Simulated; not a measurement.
## BaZrO3 (001), ZrO2 faces on Ag(100): work function and capacitance

Aim: how a film of BaZrO3 (001), ZrO2 faces changes the work function of Ag(100), and how thick it looks to a field.

Main program and level: unnamed code; plane-wave DFT, LDA, built-in PAW.

### 1. The starting structure

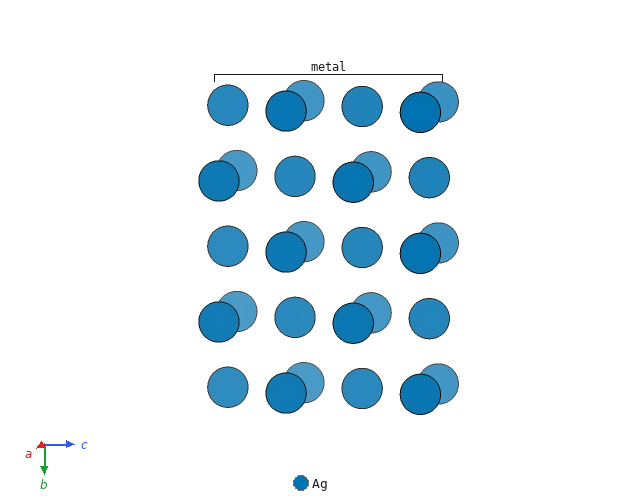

Start, viewed from the side, with the c axis across the page; silver blue. 1×2×1 cells are drawn. Some periodic images of atoms are drawn too.

The cell holds 8 atoms: 8 Ag. Its edges and angles: a = 4.190 Å, b = 4.190 Å, c = 24.018 Å, α = 90.0°, β = 90.0°, γ = 90.0°. Vacuum lies along c.

### 2. The bare metal

The metal alone, strained to the film's lattice, gives the work function from which the change is counted. The dipole correction removes the false field that a one-sided slab makes across the periodic vacuum, so each face gets a flat vacuum level of its own.

Contents of input.yaml:

```yaml
crystal:
  lattice:
    - [4.19, 0.0, 0.0]
    - [0.0, 4.19, 0.0]
    - [0.0, 0.0, 24.0175816964]
  atoms:
    - { symbol: Ag, position: [0.0, 0.5, 0.3747254871] }
    - { symbol: Ag, position: [0.5, 0.0, 0.3747254871] }
    - { symbol: Ag, position: [0.0, 0.0, 0.458241829] }
    - { symbol: Ag, position: [0.5, 0.5, 0.458241829] }
    - { symbol: Ag, position: [0.0, 0.5, 0.541758171] }
    - { symbol: Ag, position: [0.5, 0.0, 0.541758171] }
    - { symbol: Ag, position: [0.0, 0.0, 0.6252745129] }
    - { symbol: Ag, position: [0.5, 0.5, 0.6252745129] }
kpoints:
  mp_grid: { grid: [8, 8, 1] }
hamiltonian:
  xc: lda
scf:
  occupations: { method: fermi_dirac, width: 0.1 }
  convergence: { dr2_threshold: 1.0e-09 }
efield:
  axis: 3
  dipole_correction: true
  ramp_position: 0.97
  ramp_width: 0.06
relax:
  f_tol: 0.01
  max_steps: 90
  constraints: [{ sites: [0, 1, 2, 3] }]
output:
  write_potential: true
  write_density: true
  volumetric_format: npy
```

Launch:

```console
$ dft run input.yaml --threads 4 --pin off --max-ram 12288MiB --backend cpu --events-out ev --progress --plain --runs-dir out
```

Numbers of over 12 decimals in the logs are rounded to 6 here.

The program printed:

```text
Engine: dft, aarch64-unknown-linux-gnu
Pseudopotentials: kind: paw
Pseudopotential: Ag, paw, valence charge 19, recommended cutoff 420 eV (normal), Ag.paw
Functional definition: SPW92
  exchange = slater_x
  correlation = pw_c
Crystal: 8 atoms, lattice volume = 421.655 Å³
Basis set: ecut = 420 eV, 8149 PW (Γ)
Bands: 92, of which v1, the nominal top of the filled ones, is band 76 counted from 1 (75 counted from 0)
Symmetry: 16 space group operations
k-points: 15 of 64
Non-local potential: Ag, projectors of the file, l = 0: 3, l = 1: 2, l = 2: 2, l = 3: 1
PAW form: soft (Blöchl's): semilocal exchange-correlation on the pseudo side does not see the compensation charge
PAW frozen core: Ag, regenerated for the run's functional, and the local potential with it (the file was generated under x = pbe(κ = 0.804, μ = 0.219515), c = pbe(β = 0.066725))
PAW one-centre angular grid: Ag, 590 points (default); XC on 64 Gauss nodes
Initial density: superposition of atomic densities (neutral atoms: chi_scale 0, normalization atom), corrected by the library's trained network
Initial wavefunctions: pseudopotential atomic-orbital guess
Functional: x = slater, c = lda
SCF iter   1: F=—  HF=-59661.942512 eV  |F-HF|=—  |Δ(HF+E_count)|=         —  Δρ=7.55e-3  dr2=2.12e-1  ethr=1.77e-3  p=0.000 e·Å  D=2.32e-13 V/Å  ΔV_dip=-0.00 eV  dr2_dipole=2.04e-8  V_vac-E_F(+/−)=4.56/4.56 eV  ⟨swp⟩=7.5  Hψ=5730  notcnv=0  defer=26
efield: sawtooth ramp at fractional position 0.9700 (set: `efield.ramp_position`, or a place that a band, a saddle search or an elastic batch's reference lends), width 0.0600; the density the first Hamiltonian is built on has a dipole p = 0.000 e·Å; the dipole correction subtracts the counter field D = 2.32e-13 V/Å, which shifts the + side's vacuum level by -0.00 eV against the − side's; the planar-averaged density in the ramp window peaks in size at 3.9e-6 e/Å³
preconditioner: auto → LDOS  [metal: Δε(μ)=0.150 eV  Ē_g=8.680 eV  σ=0.100 eV  W_gap=0.32  n_scr=96 (ndim 8)  ℏωp=17.0 eV  f_vac=0.614  D(μ)=2.14/eV (n_scr^D=6)  β→1.0]
SCF iter   2: F=—  HF=-59662.026473 eV  |F-HF|=—  |Δ(HF+E_count)|=   8.40e-2  Δρ=1.16e-2  dr2=4.63e-1  ethr=1.40e-4  p=0.000 e·Å  D=3.97e-5 V/Å  ΔV_dip=-0.00 eV  dr2_dipole=7.16e-7  V_vac-E_F(+/−)=4.66/4.66 eV  ⟨swp⟩=2.6  Hψ=2919  notcnv=0  defer=102
SCF iter   3: F=—  HF=-59661.886447 eV  |F-HF|=—  |Δ(HF+E_count)|=   1.40e-1  Δρ=8.92e-4  dr2=3.06e-3  ethr=1.40e-4  p=-0.000 e·Å  D=-1.27e-5 V/Å  ΔV_dip=0.00 eV  dr2_dipole=5.48e-8  V_vac-E_F(+/−)=4.59/4.59 eV  ⟨swp⟩=2.0  Hψ=2554  notcnv=0  defer=102
SCF iter   4: F=—  HF=-59661.885286 eV  |F-HF|=—  |Δ(HF+E_count)|=   1.16e-3  Δρ=2.71e-4  dr2=3.27e-4  ethr=2.01e-6  p=0.000 e·Å  D=2.20e-6 V/Å  ΔV_dip=-0.00 eV  dr2_dipole=6.24e-9  V_vac-E_F(+/−)=4.58/4.58 eV  ⟨swp⟩=3.0  Hψ=2522  notcnv=0  defer=99
SCF iter   5: F=—  HF=-59661.885227 eV  |F-HF|=—  |Δ(HF+E_count)|=   5.93e-5  Δρ=5.44e-5  dr2=1.20e-5  ethr=2.15e-7  p=-0.000 e·Å  D=-7.20e-7 V/Å  ΔV_dip=0.00 eV  dr2_dipole=4.08e-10  V_vac-E_F(+/−)=4.58/4.58 eV  ⟨swp⟩=2.4  Hψ=2368  notcnv=0  defer=99
SCF iter   6: F=—  HF=-59661.885288 eV  |F-HF|=—  |Δ(HF+E_count)|=   6.16e-5  Δρ=1.29e-5  dr2=1.44e-6  ethr=7.90e-9  p=-0.000 e·Å  D=-1.78e-7 V/Å  ΔV_dip=0.00 eV  dr2_dipole=1.56e-11  V_vac-E_F(+/−)=4.58/4.58 eV  ⟨swp⟩=2.9  Hψ=2593  notcnv=0  defer=99
SCF iter   7: F=—  HF=-59661.885288 eV  |F-HF|=—  |Δ(HF+E_count)|=   8.67e-8  Δρ=3.13e-6  dr2=4.50e-8  ethr=9.49e-10  p=-0.000 e·Å  D=-2.45e-7 V/Å  ΔV_dip=0.00 eV  dr2_dipole=1.66e-11  V_vac-E_F(+/−)=4.58/4.58 eV  ⟨swp⟩=2.2  Hψ=1907  notcnv=0  defer=99
SCF iter   8: F=—  HF=-59661.885288 eV  |F-HF|=—  |Δ(HF+E_count)|=   3.85e-8  Δρ=1.12e-6  dr2=7.05e-9  ethr=2.96e-11  p=0.000 e·Å  D=1.25e-7 V/Å  ΔV_dip=-0.00 eV  dr2_dipole=1.77e-11  V_vac-E_F(+/−)=4.58/4.58 eV  ⟨swp⟩=2.0  Hψ=1953  notcnv=0  defer=99
SCF iter   9: F=-59661.885288 eV  HF=-59661.885288 eV  |F-HF|=4.37e-10  |Δ(HF+E_count)|=   1.73e-9  Δρ=2.73e-7  dr2=1.86e-10  ethr=1.00e-12  p=-0.000 e·Å  D=-3.48e-8 V/Å  ΔV_dip=0.00 eV  dr2_dipole=1.26e-14  V_vac-E_F(+/−)=4.58/4.58 eV  ⟨swp⟩=6.2  Hψ=8139  notcnv=0
SCF 1 converged in 9 iterations: F = -59661.885288 eV  dr2 = 1.86e-10
  greatest PAW one-centre occupation: 1.002 electrons in one spin orbital (limit 2), on the Ag atom at site 3 (counted from 0), in its partial waves of l = 0
relax step   1: F+E_penalty+E_count = -59661.88528837 eV  Δ(F+E_penalty+E_count) = +0.000e0 eV  max|allowed force component| = 6.739e-1 eV/Å  Δτ_max = 0.0000 Å  (9 SCF iters, accepted)
Initial density: handed on by an earlier stage of this run
Initial wavefunctions: those handed on with the density
iter 1 solved again at ethr=5.52e-5 eV; its pass at ethr=3.10e-3 eV (dr2=8.38e-2 eV) is discarded
SCF iter   1: F=—  HF=-59662.097903 eV  |F-HF|=—  |Δ(HF+E_count)|=         —  Δρ=4.51e-3  dr2=8.92e-2  ethr=5.52e-5  p=-0.000 e·Å  D=-3.44e-8 V/Å  ΔV_dip=0.00 eV  dr2_dipole=2.04e-3  V_vac-E_F(+/−)=4.56/4.56 eV  ⟨swp⟩=2.0  Hψ=5477  notcnv=0  defer=98
efield: sawtooth ramp at fractional position 0.9700 (set: `efield.ramp_position`, or a place that a band, a saddle search or an elastic batch's reference lends), width 0.0600; the density the first Hamiltonian is built on has a dipole p = -0.000 e·Å; the dipole correction subtracts the counter field D = -3.44e-8 V/Å, which shifts the + side's vacuum level by +0.00 eV against the − side's; the planar-averaged density in the ramp window peaks in size at 1.9e-7 e/Å³
preconditioner: auto → LDOS  [insulator: Δε(μ)=0.324 eV  Ē_g=8.898 eV  σ=0.100 eV  W_gap=0.64  n_scr=96 (ndim 8)  ℏωp=17.0 eV  f_vac=0.622  D(μ)=1.67/eV (n_scr^D=6)  ε∞_Penn≈4.6  β→1.0]
SCF iter   2: F=—  HF=-59662.105857 eV  |F-HF|=—  |Δ(HF+E_count)|=   7.95e-3  Δρ=5.21e-3  dr2=1.48e-1  ethr=5.52e-5  p=-0.010 e·Å  D=-4.28e-3 V/Å  ΔV_dip=0.10 eV  dr2_dipole=5.44e-3  V_vac-E_F(+/−)=4.74/4.63 eV  ⟨swp⟩=2.3  Hψ=2506  notcnv=0  defer=98
SCF iter   3: F=—  HF=-59662.068142 eV  |F-HF|=—  |Δ(HF+E_count)|=   3.77e-2  Δρ=7.00e-4  dr2=1.42e-3  ethr=5.52e-5  p=0.004 e·Å  D=1.88e-3 V/Å  ΔV_dip=-0.05 eV  dr2_dipole=1.06e-5  V_vac-E_F(+/−)=4.56/4.61 eV  ⟨swp⟩=2.0  Hψ=2523  notcnv=0  defer=99
SCF iter   4: F=—  HF=-59662.067930 eV  |F-HF|=—  |Δ(HF+E_count)|=   2.12e-4  Δρ=3.35e-4  dr2=4.79e-4  ethr=9.35e-7  p=0.003 e·Å  D=1.10e-3 V/Å  ΔV_dip=-0.03 eV  dr2_dipole=9.79e-6  V_vac-E_F(+/−)=4.58/4.61 eV  ⟨swp⟩=2.3  Hψ=2589  notcnv=0  defer=101
[...]
SCF iter   6: F=—  HF=-59662.113645 eV  |F-HF|=—  |Δ(HF+E_count)|=   1.24e-5  Δρ=3.40e-5  dr2=5.18e-6  ethr=2.25e-8  p=0.003 e·Å  D=1.21e-3 V/Å  ΔV_dip=-0.03 eV  dr2_dipole=2.75e-8  V_vac-E_F(+/−)=4.61/4.64 eV  ⟨swp⟩=2.0  Hψ=2363  notcnv=0  defer=108
SCF iter   7: F=—  HF=-59662.113716 eV  |F-HF|=—  |Δ(HF+E_count)|=   7.07e-5  Δρ=7.51e-6  dr2=2.45e-7  ethr=3.41e-9  p=0.003 e·Å  D=1.16e-3 V/Å  ΔV_dip=-0.03 eV  dr2_dipole=5.07e-9  V_vac-E_F(+/−)=4.61/4.64 eV  ⟨swp⟩=2.0  Hψ=2183  notcnv=0  defer=106
SCF iter   8: F=—  HF=-59662.113716 eV  |F-HF|=—  |Δ(HF+E_count)|=   1.29e-7  Δρ=3.84e-6  dr2=5.67e-8  ethr=1.61e-10  p=0.003 e·Å  D=1.14e-3 V/Å  ΔV_dip=-0.03 eV  dr2_dipole=1.28e-11  V_vac-E_F(+/−)=4.61/4.64 eV  ⟨swp⟩=2.8  Hψ=2603  notcnv=0  defer=106
SCF iter   9: F=—  HF=-59662.113716 eV  |F-HF|=—  |Δ(HF+E_count)|=   3.95e-9  Δρ=6.82e-7  dr2=2.16e-9  ethr=3.73e-11  p=0.003 e·Å  D=1.13e-3 V/Å  ΔV_dip=-0.03 eV  dr2_dipole=5.91e-11  V_vac-E_F(+/−)=4.61/4.64 eV  ⟨swp⟩=2.5  Hψ=2203  notcnv=0  defer=106
SCF iter  10: F=-59662.113716 eV  HF=-59662.113716 eV  |F-HF|=7.28e-11  |Δ(HF+E_count)|=  5.31e-10  Δρ=2.59e-7  dr2=4.78e-10  ethr=1.00e-12  p=0.003 e·Å  D=1.13e-3 V/Å  ΔV_dip=-0.03 eV  dr2_dipole=3.54e-11  V_vac-E_F(+/−)=4.61/4.64 eV  ⟨swp⟩=8.0  Hψ=7601  notcnv=0
SCF 3 converged in 10 iterations: F = -59662.113716 eV  dr2 = 4.78e-10
relax step   3: F+E_penalty+E_count = -59662.11371623 eV  Δ(F+E_penalty+E_count) = -4.576e-2 eV  max|allowed force component| = 7.021e-2 eV/Å  Δτ_max = 0.1947 Å  (10 SCF iters, accepted)
[...]
relax step   4: F+E_penalty+E_count = -59662.11797336 eV  Δ(F+E_penalty+E_count) = -4.257e-3 eV  max|allowed force component| = 1.157e-2 eV/Å  Δτ_max = 0.0406 Å  (9 SCF iters, accepted)
SCF iter   1: F=—  HF=-59662.117878 eV  |F-HF|=—  |Δ(HF+E_count)|=         —  Δρ=3.80e-5  dr2=4.54e-6  ethr=3.95e-8  p=0.003 e·Å  D=1.09e-3 V/Å  ΔV_dip=-0.03 eV  dr2_dipole=9.97e-8  V_vac-E_F(+/−)=4.61/4.63 eV  ⟨swp⟩=3.0  Hψ=3434  notcnv=0  defer=107
efield: sawtooth ramp at fractional position 0.9700 (set: `efield.ramp_position`, or a place that a band, a saddle search or an elastic batch's reference lends), width 0.0600; the density the first Hamiltonian is built on has a dipole p = 0.003 e·Å; the dipole correction subtracts the counter field D = 1.09e-3 V/Å, which shifts the + side's vacuum level by -0.03 eV against the − side's; the planar-averaged density in the ramp window peaks in size at 1.3e-6 e/Å³
preconditioner: auto → LDOS  [insulator: Δε(μ)=0.251 eV  Ē_g=9.044 eV  σ=0.100 eV  W_gap=0.51  n_scr=96 (ndim 8)  ℏωp=17.0 eV  f_vac=0.629  D(μ)=1.54/eV (n_scr^D=6)  ε∞_Penn≈4.5  β→1.0]
SCF iter   2: F=—  HF=-59662.117992 eV  |F-HF|=—  |Δ(HF+E_count)|=   1.14e-4  Δρ=2.48e-5  dr2=5.63e-6  ethr=2.99e-9  p=0.003 e·Å  D=1.10e-3 V/Å  ΔV_dip=-0.03 eV  dr2_dipole=5.39e-7  V_vac-E_F(+/−)=4.61/4.63 eV  ⟨swp⟩=2.3  Hψ=2651  notcnv=0  defer=107
SCF iter   3: F=—  HF=-59662.117991 eV  |F-HF|=—  |Δ(HF+E_count)|=   1.04e-6  Δρ=4.62e-6  dr2=2.63e-7  ethr=2.99e-9  p=0.003 e·Å  D=1.09e-3 V/Å  ΔV_dip=-0.03 eV  dr2_dipole=1.61e-10  V_vac-E_F(+/−)=4.61/4.63 eV  ⟨swp⟩=2.0  Hψ=2256  notcnv=0  defer=107
SCF iter   4: F=—  HF=-59662.117991 eV  |F-HF|=—  |Δ(HF+E_count)|=   1.62e-8  Δρ=2.98e-6  dr2=6.92e-8  ethr=1.73e-10  p=0.003 e·Å  D=1.08e-3 V/Å  ΔV_dip=-0.03 eV  dr2_dipole=8.94e-9  V_vac-E_F(+/−)=4.61/4.63 eV  ⟨swp⟩=3.1  Hψ=2339  notcnv=0  defer=107
SCF iter   5: F=—  HF=-59662.117991 eV  |F-HF|=—  |Δ(HF+E_count)|=   1.43e-8  Δρ=3.96e-7  dr2=1.97e-9  ethr=4.55e-11  p=0.003 e·Å  D=1.09e-3 V/Å  ΔV_dip=-0.03 eV  dr2_dipole=1.19e-10  V_vac-E_F(+/−)=4.61/4.63 eV  ⟨swp⟩=2.0  Hψ=1929  notcnv=0  defer=107
SCF iter   6: F=-59662.117991 eV  HF=-59662.117991 eV  |F-HF|=1.31e-10  |Δ(HF+E_count)|=  1.67e-10  Δρ=2.38e-7  dr2=2.20e-10  ethr=1.00e-12  p=0.003 e·Å  D=1.09e-3 V/Å  ΔV_dip=-0.03 eV  dr2_dipole=4.21e-14  V_vac-E_F(+/−)=4.61/4.63 eV  ⟨swp⟩=8.0  Hψ=7688  notcnv=0
SCF 5 converged in 6 iterations: F = -59662.117991 eV  dr2 = 2.20e-10
relax step   5: F+E_penalty+E_count = -59662.11799123 eV  Δ(F+E_penalty+E_count) = -1.786e-5 eV  max|allowed force component| = 9.164e-4 eV/Å  Δτ_max = 0.0016 Å  (6 SCF iters, accepted)
NSCF: frozen V_eff on 15 k-points
the band table was solved once a step of the walk had ended and its energy, with any forces and stress, was formed, with the checks that follow a solve (7117 applications of the Hamiltonian). They found nothing against the state; the energy, forces and stress were not computed again (output.eigenvalues in the input reference)
WARN: The output density's exchange-correlation potential varies sharply where the density is thin. Do not read a vacuum level from v_tot or v_xc, or from such a field of the output density. On a cell that repeats whose density bears no net charge and no dipole along the vacuum's axis use v_es (v_loc + v_h of the components); under efield.dipole_correction with no amplitude use v_es + v_field, which holds any externa [...]
SCF converged after 6 iterations
Free energy (F): -59662.117991 eV
Harris-Foulkes:  -59662.117991 eV  (|F-HF|=1.31e-10)
Internal energy: -59662.061286 eV  (E = F + TS)
E sigma→0 (E₀):  -59662.089639 eV
Entropy (-TS):   -0.056705 eV (-7.088 meV/atom)
Fermi energy:    2.373919 eV
Dipole field:    D = 0.001091 V/Å  (p = 0.002542 e·Å, saw-weighted, corrected)
Work function:   Φ+ = 4.6073 eV   Φ− = 4.6336 eV
Levels:          The Fermi level and band energies are counted from a zero that moves with the ramp; work functions are not
--- Per-component energies (eV) ---
  E_band       = -4112.937556
  E_kinetic    = 4219.468082
  E_local      = -245965.856829  (includes V_loc(G=0)·N_el)
  E_nonlocal   = 694.857263
  E_hartree    = 121060.505609
  E_xc         = -1464.962269
  E_vxc        = -1870.968459  (∫ρ·V_xc dr)
  E_paw        = -30165.726222  (= ΣΔE_a)
  E_vpaw       = -3311.469211  (= ΣTr[D̂ρ^β])
  E_aug_tail   = 0.002067  (compensation charges beyond the density's cutoff)
  E_efield     = 0.000001  (sawtooth field / dipole correction)
  E_vefield    = 0.020520  (∫n·V_field dr)
  E_ewald      = 91953.852551
  E_core_change = 5.798460  (= ΣΔE_core)
  E_smearing   = -0.056705  (= −TS)
  E_closure    = -0.000000  (closes the sum)
  Σ components = -59662.117991   (vs F -59662.117991, Δ=0.00e0)
--- Forces (eV/Å), atoms counted from 1 ---
  atom   1  Ag    -0.00000000     0.00000000     0.62029705
  atom   2  Ag    -0.00000000     0.00000000     0.62029705
  atom   3  Ag     0.00000000     0.00000000    -0.62020525
  atom   4  Ag     0.00000000     0.00000000    -0.62020525
  atom   5  Ag    -0.00000000     0.00000000    -0.00091642
  atom   6  Ag     0.00000000     0.00000000    -0.00091642
  atom   7  Ag     0.00000000    -0.00000000     0.00063083
  atom   8  Ag     0.00000000    -0.00000000     0.00063083
  max |Σ_I F_I| component: 3.88e-4 eV/Å
--- Band table (eV; the first three rows and the last of 15) ---
  k-point 0: bands = [... 72 lower, -0.2566, -0.1214, 0.1444, 2.6066, 4.3464, 4.3464, 4.4017, 6.6681, ... 12 higher]
  k-point 1: bands = [... 72 lower, -0.3368, -0.2169, 0.4042, 2.8250, 3.3902, 4.6754, 4.7124, 5.4049, ... 12 higher]
  k-point 2: bands = [... 72 lower, -0.3744, -0.2934, 0.9836, 1.7688, 3.4208, 3.6280, 5.3855, 5.6440, ... 12 higher]
  k-point 14: bands = [... 72 lower, 1.6447, 1.6447, 1.6977, 1.6977, 2.4258, 2.4258, 2.5209, 2.5209, ... 12 higher]
--- Relaxed structure (5 steps of the walk, 5 accepted, 0 SCFs on fresh bases) ---
  F+E_penalty+E_count = -59662.11799123 eV   max|allowed force component| = 9.164e-4 eV/Å
  atoms:
    - { symbol: Ag, position: [0.0, 0.5, 0.3747254871] }
    - { symbol: Ag, position: [0.5, 0.0, 0.3747254871] }
    - { symbol: Ag, position: [0.0, 0.0, 0.458241829] }
    - { symbol: Ag, position: [0.5, 0.5, 0.458241829] }
    - { symbol: Ag, position: [0, 0.5, 0.535688] }
    - { symbol: Ag, position: [0.5, 0, 0.535688] }
    - { symbol: Ag, position: [0, 0, 0.610738] }
    - { symbol: Ag, position: [0.5, 0.5, 0.610738] }
```

Wall time 74 s (4 threads of Arm Neoverse V1, shared host); peak memory 1.1 GiB.

Relaxation path:

```tsv
step	energy less that of the first step (eV)	largest force component (eV/Å)
1	0.0000	0.6739
2	-0.1827	0.2533
3	-0.2284	0.0702
4	-0.2327	0.0116
5	-0.2327	0.0009
```

Forces are held to the 16 operations that the run works with; a distortion that breaks them can't arise in this run.

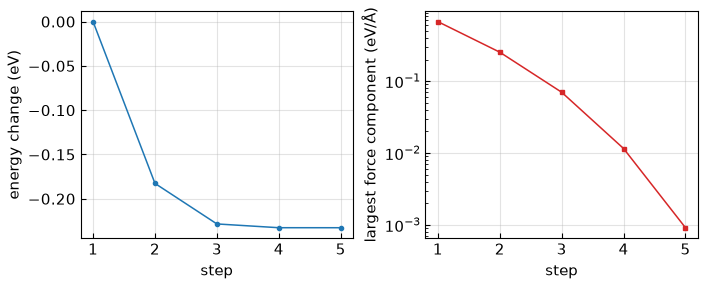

Energy and largest force along the relaxation.

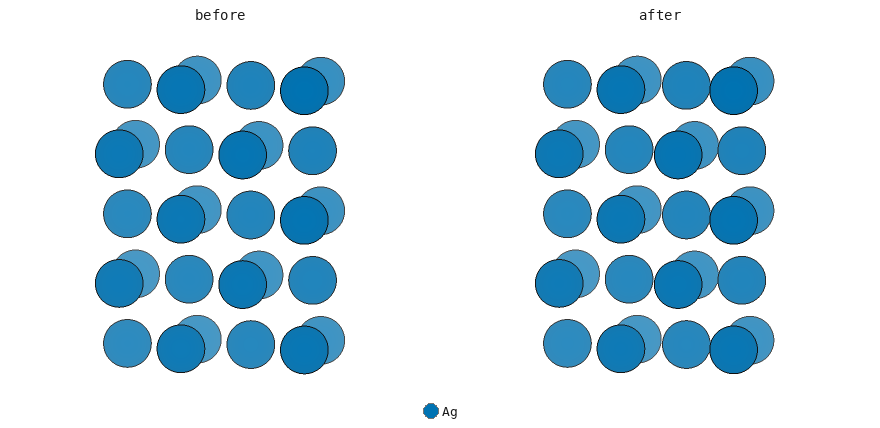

Before and after, at one scale.

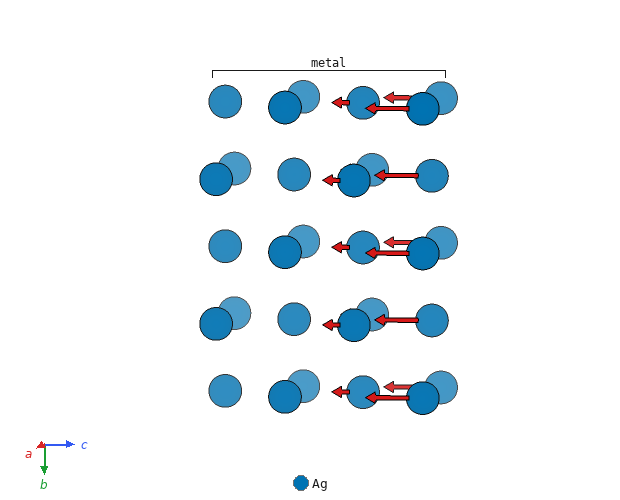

Displacements in the relaxation, exaggerated; the longest in the cell stands for 0.35 Å. 1×2×1 cells are drawn. Some periodic images of atoms are drawn too.

The atoms that moved most (Å):

```tsv
atom	dx	dy	dz	length
Ag7	0.000	0.000	-0.349	0.349
Ag8	0.000	0.000	-0.349	0.349
Ag5	0.000	0.000	-0.146	0.146
Ag6	0.000	0.000	-0.146	0.146
```

Final coordinates:

```cif
data_structure
_symmetry_space_group_name_H-M 'P 1'
_symmetry_Int_Tables_number 1
_cell_length_a 4.1900
_cell_length_b 4.1900
_cell_length_c 24.0176
_cell_angle_alpha 90.000
_cell_angle_beta 90.000
_cell_angle_gamma 90.000
_cell_volume 421.66
loop_
_atom_site_label
_atom_site_type_symbol
_atom_site_fract_x
_atom_site_fract_y
_atom_site_fract_z
_atom_site_occupancy
Ag1 Ag 0.00000 0.50000 0.37473 1
Ag2 Ag 0.50000 0.00000 0.37473 1
Ag3 Ag 0.00000 0.00000 0.45824 1
Ag4 Ag 0.50000 0.50000 0.45824 1
Ag5 Ag 0.00000 0.50000 0.53569 1
Ag6 Ag 0.50000 0.00000 0.53569 1
Ag7 Ag 0.00000 0.00000 0.61074 1
Ag8 Ag 0.50000 0.50000 0.61074 1
```

This step gave:

* energy at zero smearing: -59662.0896 eV
* work function, upper face: 4.607 eV
* work function, lower face: 4.634 eV
* dipole along the normal: 0.002542 e·Å
* step between the vacuum levels: -0.02621 eV

Running mean over 2.006 and then 4.19 Å of the planar mean; the ramp of the sawtooth is left out. Electron's electrostatic potential energy less the Fermi level against z:

```tsv
z (Å)	electron's electrostatic potential energy less the Fermi level (eV)
3	4.63
4	4.63
5	4.57
6	3.89
7	1.91
8	-0.455
9	-2.84
10	-4.96
11	-5.76
12	-6.11
13	-6.13
14	-4.93
15	-2.55
16	0.0980
17	2.61
18	4.24
19	4.58
20	4.61
21	4.61
```

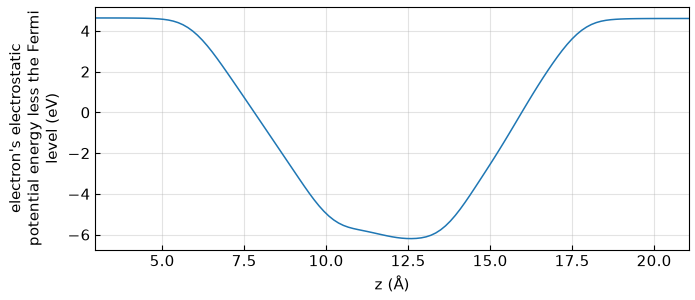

Electron's electrostatic potential energy less the Fermi level, plotted against z.

The relaxation took 5 steps and lowered the energy by 0.23 eV; the largest force on the free atoms ends at 9.2e-4 eV/Å.

The work function of the upper face is 4.61 eV.

(Continued in part 2 of 5.)

[Logs are printed without paths, hosts, clocks, repeated set-up lines and the standing remarks that a program may print on its own settings, such as how far it seeks lower states.]

[Hosts, paths, dates, database ids (printed as entryN), source tags and the programs' standing remarks are cut or masked in the printed files.]

[Maps of the electrostatic potential energy from the program leave out the sawtooth potential of an applied field or a dipole correction, so their vacuum need not be flat; planar profiles and work functions include it.]
